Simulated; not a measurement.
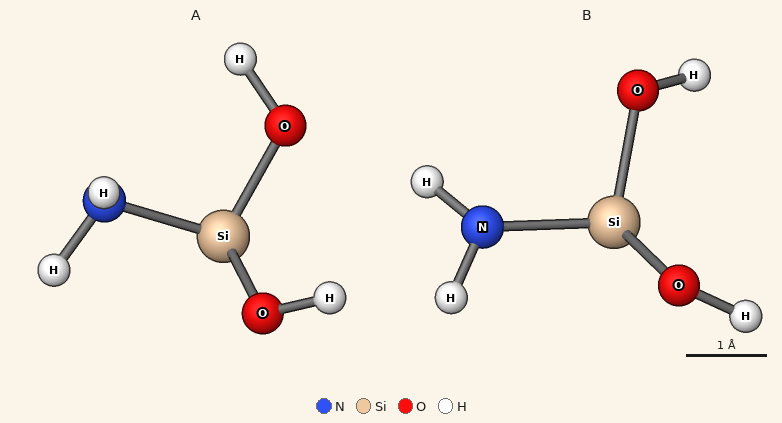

Two geometries of SiNH₄O₂ (multiplicity 2) (coarse preliminary run), drawn at one scale. One is the start of a relaxation, the other its converged end. A ball-and-stick model, seen at a tilt.

These are results of UKS PBE-D4/def2-SVP, not measurements. Settings: force threshold 0.03 eV/Å; at most 200 steps.

### Which of the two is the end point?

Structure B is the relaxed one. The start comes from a force field. The atom that moves furthest after the best rigid fit is an H atom (1.47 Å). By element the largest moves are H 1.47 Å, O 0.67 Å, N 0.51 Å, Si 0.40 Å. Near-neighbour distances that change, for instance: O–Si 1.575 → 1.693 Å, N–Si 1.649 → 1.733 Å, O–Si 1.616 → 1.693 Å, H–N 1.084 → 1.022 Å. Bond angles that change, for instance: Si–N–H 106.5° → 119.3°, H–N–H 99.9° → 111.8°, O–Si–O 105.7° → 115.8°. Among other motions, groups turn about O–Si by about 125°, O–Si by about 75°. The energy falls by 1.158 eV in 27 accepted moves (35 points after the start). Largest force component: 5.2 eV/Å at the start, 0.016 eV/Å at the end. The line search rejected the trial steps at points 4, 8, 12, 20, 22, 25, 32, 33 of the run, counted from 0.

Cost: a run of the calculation behind this (8 atoms in its input) needed 34 s (wall time) on 4 threads of Arm Neoverse V2. The command was `dft run in.yaml --threads 4 --pin off --events-out ev --progress --plain --max-ram 10444MiB`. The host was shared, and the program was a development build.
